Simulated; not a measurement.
# Simulated STM of Al(100)-(2x1) missing row

What would an STM show on Al(100)-(2x1) missing row at several biases?

Main program and level: unnamed code; plane-wave DFT, PBE, built-in PAW, in the first sound run; inputs show where later runs differ.

## 1. The structure

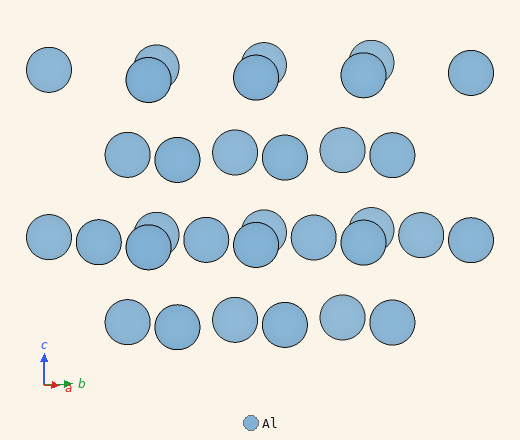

The cell as given, from the side, with the c axis up (aluminium light blue). 1×3×1 cells are drawn. Some periodic images of atoms are drawn too.

The cell holds 7 atoms: 7 Al. Cell: a = 5.728 Å, b = 2.864 Å, c = 23.075 Å, α = 90.0°, β = 90.0°, γ = 90.0°. Vacuum lies along c.

## 2. Relaxing the slab

The structure is relaxed first, because levels and dipoles at a surface follow the positions of the outer atoms.

The input, input.yaml:

```yaml
crystal:
  lattice:
    - [5.7275649276, 0.0, 0.0]
    - [0.0, 2.8637824638, 0.0]
    - [0.0, 0.0, 23.075]
  atoms:
    - { symbol: Al, position: [0.25, 0.5, 0.3683640303] }
    - { symbol: Al, position: [0.75, 0.5, 0.3683640303] }
    - { symbol: Al, position: [0.0, 0.0, 0.4561213434] }
    - { symbol: Al, position: [0.5, 0.0, 0.4561213434] }
    - { symbol: Al, position: [0.25, 0.5, 0.5438786566] }
    - { symbol: Al, position: [0.75, 0.5, 0.5438786566] }
    - { symbol: Al, position: [0.0, 0.0, 0.6316359697] }
kpoints:
  mp_grid: { grid: [5, 10, 1] }
hamiltonian:
  xc: pbe
scf:
  occupations: { method: fermi_dirac, width: 0.1 }
  convergence: { dr2_threshold: 1.0e-08 }
efield:
  axis: 3
  dipole_correction: true
  ramp_position: 0.97
  ramp_width: 0.06
relax:
  f_tol: 0.015
  max_steps: 90
  constraints: [{ sites: [0, 1, 2, 3] }]
output:
  write_potential: true
  write_density: true
  volumetric_format: npy
```

On the command line:

```sh
dft run input.yaml --threads 2 --pin off --max-ram 3072MiB --backend cpu --events-out ev --progress --plain --runs-dir out
```

Numbers of over 12 decimals in the logs are rounded to 6 here.

Output:

```text
Engine: dft, aarch64-unknown-linux-gnu
Pseudopotentials: kind: paw
Pseudopotential: Al, paw, valence charge 3, recommended cutoff 420 eV (normal), Al.paw
Functional definition: PBE
  parameter kappa = 0.804
  parameter beta = 0.066725
  exchange = pbe_x(kappa = kappa, mu = beta*pi^2/3)
  correlation = pbe_c(beta = beta)
Crystal: 7 atoms, lattice volume = 378.488 Å³
Basis set: ecut = 420 eV, 7423 PW (Γ), exchange–correlation on 80×40×320 points (8 copies of the dense FFT grid, shifted against one another)
Bands: 18, of which v1, the nominal top of the filled ones, is band 11 counted from 1 (10 counted from 0)
Symmetry: 4 space group operations
Space group: Pmm2 (ITA 25), of the structure as read, at distance tolerance 7.2e-5 Å
k-points: 18 of 50
Non-local potential: Al, projectors of the file, l = 0: 2, l = 1: 2, l = 2: 1
PAW form: soft (Blöchl's): semilocal exchange-correlation on the pseudo side does not see the compensation charge
PAW one-centre angular grid: Al, 110 points (default); XC on 64 Gauss nodes
Initial density: superposition of atomic densities (neutral atoms: chi_scale 0, normalization atom), corrected by the library's trained network
Initial wavefunctions: pseudopotential atomic-orbital guess
Functional: x = pbe(κ = 0.804, μ = 0.219515), c = pbe(β = 0.066725)
SCF iter   1: F=—  HF=-3760.348848 eV  |F-HF|=—  |Δ(HF+E_count)|=         —  Δρ=1.08e-3  dr2=7.11e-2  ethr=1.77e-3  p=-0.016 e·Å  D=-7.66e-3 V/Å  ΔV_dip=0.18 eV  dr2_dipole=3.11e-2  V_vac-E_F(+/−)=4.24/4.06 eV  ⟨swp⟩=9.4  Hψ=2438  notcnv=0
efield: sawtooth ramp at fractional position 0.9700 (set: `efield.ramp_position`, or a place that a band, a saddle search or an elastic batch's reference lends), width 0.0600; the density the first Hamiltonian is built on has a dipole p = -0.016 e·Å; the dipole correction subtracts the counter field D = -7.66e-3 V/Å, which shifts the + side's vacuum level by +0.18 eV against the − side's; the planar-averaged density in the ramp window peaks in size at 2.1e-5 e/Å³
preconditioner: auto → LDOS  [metal: Δε(μ)=0.079 eV  Ē_g=6.107 eV  σ=0.100 eV  W_gap=0.19  n_scr=30 (ndim 8)  ℏωp=8.7 eV  f_vac=0.540  D(μ)=3.63/eV (n_scr^D=18)  β→1.0]
SCF iter   2: F=—  HF=-3760.346256 eV  |F-HF|=—  |Δ(HF+E_count)|=   2.59e-3  Δρ=3.43e-4  dr2=2.75e-3  ethr=3.39e-4  p=-0.000 e·Å  D=-1.80e-4 V/Å  ΔV_dip=0.00 eV  dr2_dipole=7.99e-4  V_vac-E_F(+/−)=4.33/4.33 eV  ⟨swp⟩=1.6  Hψ=486  notcnv=0
SCF iter   3: F=—  HF=-3760.346224 eV  |F-HF|=—  |Δ(HF+E_count)|=   3.20e-5  Δρ=1.35e-4  dr2=3.52e-4  ethr=1.31e-5  p=0.002 e·Å  D=1.05e-3 V/Å  ΔV_dip=-0.02 eV  dr2_dipole=7.62e-5  V_vac-E_F(+/−)=4.32/4.34 eV  ⟨swp⟩=2.6  Hψ=527  notcnv=0
SCF iter   4: F=—  HF=-3760.346228 eV  |F-HF|=—  |Δ(HF+E_count)|=   3.42e-6  Δρ=2.60e-5  dr2=8.45e-6  ethr=1.68e-6  p=0.003 e·Å  D=1.40e-3 V/Å  ΔV_dip=-0.03 eV  dr2_dipole=1.73e-6  V_vac-E_F(+/−)=4.32/4.35 eV  ⟨swp⟩=2.5  Hψ=509  notcnv=0
SCF iter   5: F=—  HF=-3760.346736 eV  |F-HF|=—  |Δ(HF+E_count)|=   5.08e-4  Δρ=8.72e-6  dr2=6.54e-7  ethr=4.02e-8  p=0.003 e·Å  D=1.50e-3 V/Å  ΔV_dip=-0.03 eV  dr2_dipole=3.02e-9  V_vac-E_F(+/−)=4.32/4.35 eV  ⟨swp⟩=2.2  Hψ=557  notcnv=0
SCF iter   6: F=—  HF=-3760.346736 eV  |F-HF|=—  |Δ(HF+E_count)|=   3.96e-7  Δρ=2.31e-6  dr2=5.04e-8  ethr=3.11e-9  p=0.003 e·Å  D=1.50e-3 V/Å  ΔV_dip=-0.03 eV  dr2_dipole=7.57e-10  V_vac-E_F(+/−)=4.32/4.35 eV  ⟨swp⟩=2.6  Hψ=550  notcnv=0
SCF iter   7: F=-3760.346736 eV  HF=-3760.346736 eV  |F-HF|=9.99e-9  |Δ(HF+E_count)|=   5.65e-8  Δρ=6.53e-7  dr2=4.71e-9  ethr=4.76e-11  p=0.003 e·Å  D=1.51e-3 V/Å  ΔV_dip=-0.03 eV  dr2_dipole=8.48e-12  V_vac-E_F(+/−)=4.32/4.35 eV  ⟨swp⟩=10.1  Hψ=2194  notcnv=0
SCF 1 converged in 7 iterations: F = -3760.346736 eV  dr2 = 4.71e-9
  greatest PAW one-centre occupation: 0.500 electrons in one spin orbital (limit 2), on the Al atom at site 6 (counted from 0), in its partial waves of l = 0
relax step   1: F+E_penalty+E_count = -3760.34673634 eV  Δ(F+E_penalty+E_count) = +0.000e0 eV  max|allowed force component| = 3.019e-1 eV/Å  Δτ_max = 0.0000 Å  (7 SCF iters, accepted)
Initial density: handed on by an earlier stage of this run
Initial wavefunctions: those handed on with the density
iter 1 solved again at ethr=3.27e-4 eV; its pass at ethr=3.10e-3 eV (dr2=6.86e-2 eV) is discarded
SCF iter   1: F=—  HF=-3760.389424 eV  |F-HF|=—  |Δ(HF+E_count)|=         —  Δρ=1.85e-3  dr2=6.75e-2  ethr=3.27e-4  p=0.003 e·Å  D=1.51e-3 V/Å  ΔV_dip=-0.03 eV  dr2_dipole=6.33e-3  V_vac-E_F(+/−)=4.34/4.38 eV  ⟨swp⟩=1.0  Hψ=1650  notcnv=0  defer=1
efield: sawtooth ramp at fractional position 0.9700 (set: `efield.ramp_position`, or a place that a band, a saddle search or an elastic batch's reference lends), width 0.0600; the density the first Hamiltonian is built on has a dipole p = 0.003 e·Å; the dipole correction subtracts the counter field D = 1.51e-3 V/Å, which shifts the + side's vacuum level by -0.03 eV against the − side's; the planar-averaged density in the ramp window peaks in size at 1.5e-7 e/Å³
preconditioner: auto → LDOS  [metal: Δε(μ)=0.023 eV  Ē_g=6.063 eV  σ=0.100 eV  W_gap=0.06  n_scr=30 (ndim 8)  ℏωp=8.7 eV  f_vac=0.536  D(μ)=3.47/eV (n_scr^D=18)  β→1.0]
SCF iter   2: F=—  HF=-3760.377782 eV  |F-HF|=—  |Δ(HF+E_count)|=   1.16e-2  Δρ=1.05e-3  dr2=1.34e-2  ethr=3.22e-4  p=0.003 e·Å  D=1.59e-3 V/Å  ΔV_dip=-0.04 eV  dr2_dipole=9.16e-4  V_vac-E_F(+/−)=4.32/4.36 eV  ⟨swp⟩=2.3  Hψ=556  notcnv=0  defer=1
SCF iter   3: F=—  HF=-3760.376640 eV  |F-HF|=—  |Δ(HF+E_count)|=   1.14e-3  Δρ=2.15e-4  dr2=1.19e-3  ethr=6.40e-5  p=0.003 e·Å  D=1.49e-3 V/Å  ΔV_dip=-0.03 eV  dr2_dipole=2.64e-4  V_vac-E_F(+/−)=4.33/4.36 eV  ⟨swp⟩=2.2  Hψ=536  notcnv=0  defer=1
SCF iter   4: F=—  HF=-3760.376512 eV  |F-HF|=—  |Δ(HF+E_count)|=   1.29e-4  Δρ=4.92e-5  dr2=6.04e-5  ethr=5.66e-6  p=0.003 e·Å  D=1.26e-3 V/Å  ΔV_dip=-0.03 eV  dr2_dipole=9.78e-6  V_vac-E_F(+/−)=4.33/4.36 eV  ⟨swp⟩=2.1  Hψ=531  notcnv=0  defer=1
SCF iter   5: F=—  HF=-3760.376907 eV  |F-HF|=—  |Δ(HF+E_count)|=   3.95e-4  Δρ=1.27e-5  dr2=1.64e-6  ethr=2.88e-7  p=0.003 e·Å  D=1.33e-3 V/Å  ΔV_dip=-0.03 eV  dr2_dipole=2.52e-7  V_vac-E_F(+/−)=4.32/4.36 eV  ⟨swp⟩=2.1  Hψ=454  notcnv=0  defer=1
SCF iter   6: F=—  HF=-3760.376897 eV  |F-HF|=—  |Δ(HF+E_count)|=   9.84e-6  Δρ=3.52e-6  dr2=1.21e-7  ethr=7.80e-9  p=0.003 e·Å  D=1.36e-3 V/Å  ΔV_dip=-0.03 eV  dr2_dipole=1.32e-10  V_vac-E_F(+/−)=4.32/4.35 eV  ⟨swp⟩=2.3  Hψ=534  notcnv=0  defer=1
[...]
efield: sawtooth ramp at fractional position 0.9700 (set: `efield.ramp_position`, or a place that a band, a saddle search or an elastic batch's reference lends), width 0.0600; the density the first Hamiltonian is built on has a dipole p = 0.003 e·Å; the dipole correction subtracts the counter field D = 1.38e-3 V/Å, which shifts the + side's vacuum level by -0.03 eV against the − side's; the planar-averaged density in the ramp window peaks in size at 1.4e-7 e/Å³
preconditioner: auto → LDOS  [metal: Δε(μ)=0.049 eV  Ē_g=6.096 eV  σ=0.100 eV  W_gap=0.12  n_scr=30 (ndim 8)  ℏωp=8.7 eV  f_vac=0.539  D(μ)=3.48/eV (n_scr^D=18)  β→1.0]
SCF iter   2: F=—  HF=-3760.379502 eV  |F-HF|=—  |Δ(HF+E_count)|=   7.22e-4  Δρ=1.83e-4  dr2=3.35e-4  ethr=1.77e-5  p=0.003 e·Å  D=1.30e-3 V/Å  ΔV_dip=-0.03 eV  dr2_dipole=3.27e-5  V_vac-E_F(+/−)=4.32/4.35 eV  ⟨swp⟩=2.9  Hψ=695  notcnv=0  defer=1
SCF iter   3: F=—  HF=-3760.379526 eV  |F-HF|=—  |Δ(HF+E_count)|=   2.44e-5  Δρ=6.27e-5  dr2=7.49e-5  ethr=1.60e-6  p=0.003 e·Å  D=1.24e-3 V/Å  ΔV_dip=-0.03 eV  dr2_dipole=2.21e-6  V_vac-E_F(+/−)=4.32/4.35 eV  ⟨swp⟩=2.4  Hψ=530  notcnv=0  defer=1
SCF iter   4: F=—  HF=-3760.379888 eV  |F-HF|=—  |Δ(HF+E_count)|=   3.62e-4  Δρ=1.27e-5  dr2=2.22e-6  ethr=3.57e-7  p=0.003 e·Å  D=1.29e-3 V/Å  ΔV_dip=-0.03 eV  dr2_dipole=1.70e-7  V_vac-E_F(+/−)=4.32/4.35 eV  ⟨swp⟩=2.2  Hψ=503  notcnv=0  defer=1
SCF iter   5: F=—  HF=-3760.379879 eV  |F-HF|=—  |Δ(HF+E_count)|=   9.51e-6  Δρ=2.54e-6  dr2=7.90e-8  ethr=1.06e-8  p=0.003 e·Å  D=1.28e-3 V/Å  ΔV_dip=-0.03 eV  dr2_dipole=9.76e-9  V_vac-E_F(+/−)=4.32/4.35 eV  ⟨swp⟩=2.4  Hψ=527  notcnv=0  defer=1
SCF iter   6: F=-3760.379879 eV  HF=-3760.379879 eV  |F-HF|=8.27e-9  |Δ(HF+E_count)|=   6.08e-8  Δρ=5.53e-7  dr2=3.25e-9  ethr=4.76e-11  p=0.003 e·Å  D=1.28e-3 V/Å  ΔV_dip=-0.03 eV  dr2_dipole=1.39e-10  V_vac-E_F(+/−)=4.32/4.35 eV  ⟨swp⟩=10.2  Hψ=2209  notcnv=0
SCF 3 converged in 6 iterations: F = -3760.379879 eV  dr2 = 3.25e-9
relax step   3: F+E_penalty+E_count = -3760.37987893 eV  Δ(F+E_penalty+E_count) = -2.982e-3 eV  max|allowed force component| = 2.093e-2 eV/Å  Δτ_max = 0.0424 Å  (6 SCF iters, accepted)
SCF iter   1: F=—  HF=-3760.379613 eV  |F-HF|=—  |Δ(HF+E_count)|=         —  Δρ=5.63e-5  dr2=8.82e-5  ethr=1.35e-6  p=0.003 e·Å  D=1.28e-3 V/Å  ΔV_dip=-0.03 eV  dr2_dipole=1.44e-5  V_vac-E_F(+/−)=4.33/4.36 eV  ⟨swp⟩=2.2  Hψ=903  notcnv=0  defer=1
efield: sawtooth ramp at fractional position 0.9700 (set: `efield.ramp_position`, or a place that a band, a saddle search or an elastic batch's reference lends), width 0.0600; the density the first Hamiltonian is built on has a dipole p = 0.003 e·Å; the dipole correction subtracts the counter field D = 1.28e-3 V/Å, which shifts the + side's vacuum level by -0.03 eV against the − side's; the planar-averaged density in the ramp window peaks in size at 1.3e-7 e/Å³
preconditioner: auto → LDOS  [metal: Δε(μ)=0.051 eV  Ē_g=6.095 eV  σ=0.100 eV  W_gap=0.13  n_scr=30 (ndim 8)  ℏωp=8.7 eV  f_vac=0.538  D(μ)=3.47/eV (n_scr^D=18)  β→1.0]
SCF iter   2: F=—  HF=-3760.379965 eV  |F-HF|=—  |Δ(HF+E_count)|=   3.51e-4  Δρ=2.92e-5  dr2=8.87e-6  ethr=4.20e-7  p=0.003 e·Å  D=1.26e-3 V/Å  ΔV_dip=-0.03 eV  dr2_dipole=7.68e-7  V_vac-E_F(+/−)=4.32/4.35 eV  ⟨swp⟩=2.6  Hψ=630  notcnv=0  defer=1
SCF iter   3: F=—  HF=-3760.379957 eV  |F-HF|=—  |Δ(HF+E_count)|=   7.11e-6  Δρ=8.77e-6  dr2=1.14e-6  ethr=4.23e-8  p=0.003 e·Å  D=1.22e-3 V/Å  ΔV_dip=-0.03 eV  dr2_dipole=7.06e-9  V_vac-E_F(+/−)=4.33/4.35 eV  ⟨swp⟩=2.1  Hψ=476  notcnv=0  defer=1
SCF iter   4: F=—  HF=-3760.379957 eV  |F-HF|=—  |Δ(HF+E_count)|=   3.34e-8  Δρ=2.64e-6  dr2=1.23e-7  ethr=5.41e-9  p=0.003 e·Å  D=1.22e-3 V/Å  ΔV_dip=-0.03 eV  dr2_dipole=3.80e-9  V_vac-E_F(+/−)=4.33/4.35 eV  ⟨swp⟩=2.4  Hψ=539  notcnv=0  defer=1
SCF iter   5: F=-3760.379957 eV  HF=-3760.379957 eV  |F-HF|=4.39e-9  |Δ(HF+E_count)|=   3.26e-8  Δρ=6.63e-7  dr2=6.35e-9  ethr=4.76e-11  p=0.003 e·Å  D=1.23e-3 V/Å  ΔV_dip=-0.03 eV  dr2_dipole=8.40e-11  V_vac-E_F(+/−)=4.33/4.35 eV  ⟨swp⟩=8.1  Hψ=2314  notcnv=0
SCF 4 converged in 5 iterations: F = -3760.379957 eV  dr2 = 6.35e-9
relax step   4: F+E_penalty+E_count = -3760.37995748 eV  Δ(F+E_penalty+E_count) = -7.855e-5 eV  max|allowed force component| = 6.367e-3 eV/Å  Δτ_max = 0.0051 Å  (5 SCF iters, accepted)
NSCF: frozen V_eff on 18 k-points
the band table was solved once a step of the walk had ended and its energy, with any forces and stress, was formed, with the checks that follow a solve (2526 applications of the Hamiltonian). They found nothing against the state; the energy, forces and stress were not computed again (output.eigenvalues in the input reference)
WARN: The output density's exchange-correlation potential varies sharply where the density is thin. Do not read a vacuum level from v_tot or v_xc, or from such a field of the output density. On a cell that repeats whose density bears no net charge and no dipole along the vacuum's axis use v_es (v_loc + v_h of the components); under efield.dipole_correction with no amplitude use v_es + v_field, which holds any externa [...]
SCF converged after 5 iterations
Free energy (F): -3760.379957 eV
Harris-Foulkes:  -3760.379957 eV  (|F-HF|=4.39e-9)
Internal energy: -3760.268463 eV  (E = F + TS)
E sigma→0 (E₀):  -3760.324210 eV
Entropy (-TS):   -0.111495 eV (-15.928 meV/atom)
Fermi energy:    -0.505753 eV
Dipole field:    D = 0.001218 V/Å  (p = 0.002548 e·Å, saw-weighted, corrected)
Work function:   Φ+ = 4.3254 eV   Φ− = 4.3535 eV
Levels:          The Fermi level and band energies are counted from a zero that moves with the ramp; work functions are not
--- Per-component energies (eV) ---
  E_band       = -94.210829
  E_kinetic    = 147.285901
  E_local      = -4208.295482  (includes V_loc(G=0)·N_el)
  E_nonlocal   = 73.839774
  E_hartree    = 2055.827817
  E_xc         = -271.254575
  E_vxc        = -193.404984  (∫ρ·V_xc dr)
  E_paw        = -3270.905928  (= ΣΔE_a)
  E_vpaw       = -25.300046  (= ΣTr[D̂ρ^β])
  E_aug_tail   = -0.000015  (compensation charges beyond the density's cutoff)
  E_efield     = 0.000002  (sawtooth field / dipole correction)
  E_vefield    = 0.010622  (∫n·V_field dr)
  E_ewald      = 1713.234044
  E_smearing   = -0.111495  (= −TS)
  E_closure    = -0.000000  (closes the sum)
  Σ components = -3760.379957   (vs F -3760.379957, Δ=0.00e0)
--- Forces (eV/Å), atoms counted from 1 ---
  atom   1  Al     0.01155792     0.00000000    -0.20606418
  atom   2  Al    -0.01155792     0.00000000    -0.20606418
  atom   3  Al     0.00000000     0.00000000     0.26595848
  atom   4  Al     0.00000000     0.00000000     0.14423472
  atom   5  Al    -0.00520284     0.00000000     0.00415485
  atom   6  Al     0.00520284     0.00000000     0.00415485
  atom   7  Al     0.00000000     0.00000000    -0.00636661
  max |Σ_I F_I| component: 7.93e-6 eV/Å
--- Band table (eV; the first three rows and the last of 18) ---
  k-point 0: bands = [... 7 lower, -3.9774, -2.3633, -1.8726, -1.1343, 0.2298, 1.4055, 1.7616, 3.0853, ... 3 higher]
  k-point 1: bands = [... 7 lower, -3.8070, -2.1933, -1.7044, -0.9674, 0.3968, 1.5626, 1.9269, 2.9243, ... 3 higher]
  k-point 2: bands = [... 7 lower, -3.2974, -1.6850, -1.2033, -0.4722, 0.1738, 0.8950, 1.7766, 2.0861, ... 3 higher]
  k-point 17: bands = [... 7 lower, -3.1150, -1.9961, -1.6761, -0.5466, -0.1282, 0.6836, 0.9356, 1.7923, ... 3 higher]
--- Relaxed structure (4 steps of the walk, 4 accepted, 0 SCFs on fresh bases) ---
  F+E_penalty+E_count = -3760.37995748 eV   max|allowed force component| = 6.367e-3 eV/Å
  atoms:
    - { symbol: Al, position: [0.25, 0.5, 0.368364] }
    - { symbol: Al, position: [0.75, 0.5, 0.368364] }
    - { symbol: Al, position: [0.0, 0.0, 0.4561213434] }
    - { symbol: Al, position: [0.5, 0.0, 0.4561213434] }
    - { symbol: Al, position: [0.257966, 0.5, 0.547286] }
    - { symbol: Al, position: [0.742034, 0.5, 0.547286] }
    - { symbol: Al, position: [0.0, 0.0, 0.630561] }
```

Run time: 34 s. Hardware: 2 threads of Arm Neoverse N1, shared host; peak memory 0.49 GiB.

The steps of the relaxation:

```csv
step,energy less that of the first step (eV),largest force component (eV/Å)
1,0.0000,0.3019
2,-0.0302,0.0580
3,-0.0331,0.0209
4,-0.0332,0.0064
```

The run keeps the 4 symmetry operations that it works with, so distortions that break them were not tested.

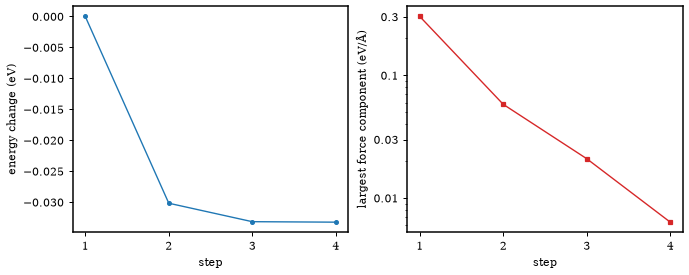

Energy and largest force along the relaxation.

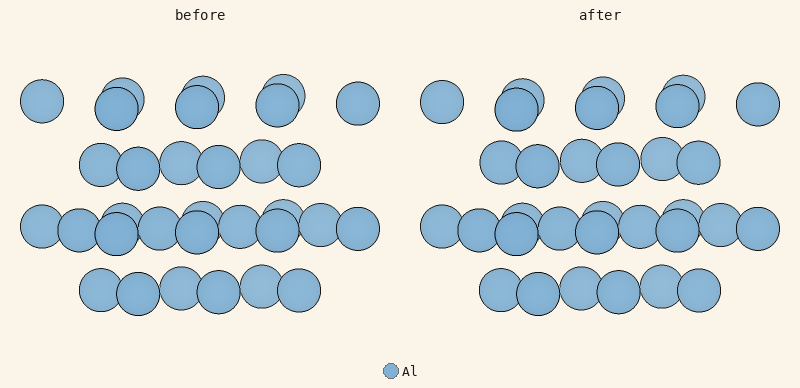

The structure before and after the relaxation, drawn at the same scale.

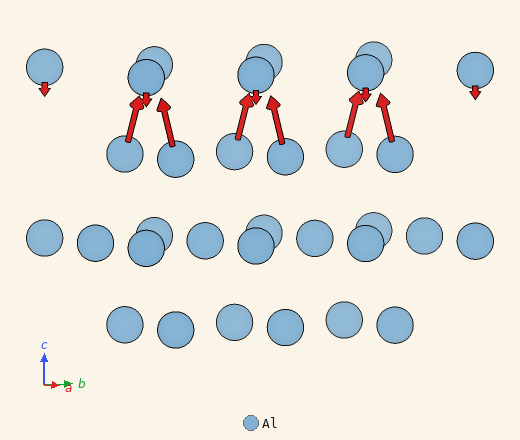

Displacements in the relaxation, exaggerated; the longest in the cell stands for 0.09 Å. 1×3×1 cells are drawn. Some periodic images of atoms are drawn too.

The atoms that moved most (Å):

```csv
atom,dx,dy,dz,length
Al5,0.046,0.000,0.079,0.091
Al6,-0.046,0.000,0.079,0.091
Al7,0.000,0.000,-0.025,0.025
```

Numbers from this step:

| Item | Value |
| --- | --- |
| energy at zero smearing | -3760.3242 eV |
| work function, upper face | 4.325 eV |
| work function, lower face | 4.354 eV |
| dipole along the normal | 0.002548 e·Å |
| step between the vacuum levels | -0.02811 eV |

The relaxation took 4 steps and lowered the energy by 0.033 eV; the largest force on the free atoms ends at 0.0064 eV/Å.

The work function of the upper face is 4.33 eV.

(Continued in part 2 of 2.)

[Logs are printed without paths, hosts, clocks, repeated set-up lines and the standing remarks that a program may print on its own settings, such as how far it seeks lower states.]

[Hosts, paths, dates, database ids (printed as entryN), source tags and the programs' standing remarks are cut or masked in the printed files.]
